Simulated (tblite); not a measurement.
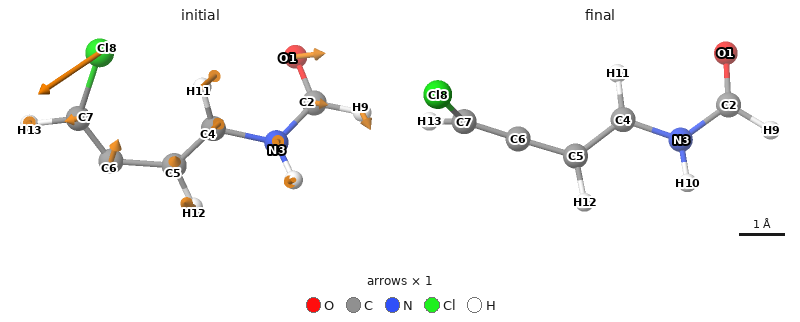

The structure of C5H5ClNO (multiplicity 2) before (left) and after (right) a relaxation, at one scale. The orange arrows give the displacements, at their true length.

The picture is a ball-and-stick view, seen face on.

All numbers below come from GFN2-xTB geometry optimisation, gas phase (tblite 0.8.0). 

> What changed between the two?

The largest move after the best rigid fit is that of Cl8, 1.88 Å. Largest moves by element: Cl 1.88 Å, H 1.26 Å, O 0.74 Å, C 0.64 Å, N 0.40 Å. Near-neighbour distances that change, for instance: C4–C5 1.295 → 1.383 Å, N3–C4 1.450 → 1.368 Å, C5–C6 1.423 → 1.343 Å, C2–N3 1.426 → 1.367 Å. Bond angles that change, for instance: C5–C6–C7 127.8° → 171.8°, C6–C7–H13 116.1° → 126.7°, N3–C2–H9 119.1° → 111.6°. Groups turn about N3–C4 by about 60°. Over 115 geometry steps the energy falls by 36.5 kcal/mol.

The GFN2-xTB geometry optimisation behind this (13 atoms in its input) took 0.87 s (wall time) on one thread of Intel Xeon at 2.6 GHz, with a peak memory of 0.18 GiB. The host was shared with other jobs.
